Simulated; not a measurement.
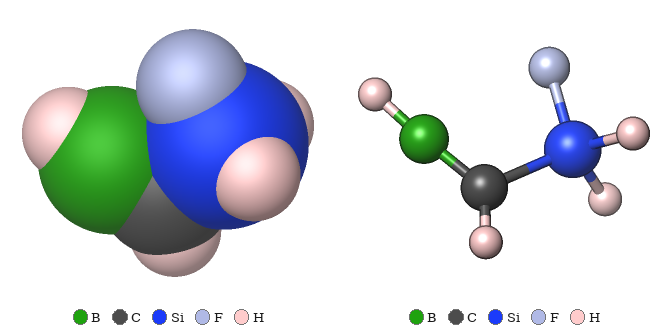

The picture comes from a calculation with the program.

Two views of one molecule.

What does the picture show?

It has 8 atoms: 1 carbon, 4 hydrogen, 1 boron, 1 fluorine and 1 silicon (CH4BFSi). The point group is Cs. Coordination: 1 B linear; 1 C trigonal planar; 1 Si tetrahedral.

Run time: the run behind this (8 atoms in its input) took 17 s (wall time) on 2 threads of Arm Neoverse V1. The host was shared, and the program was a development build.
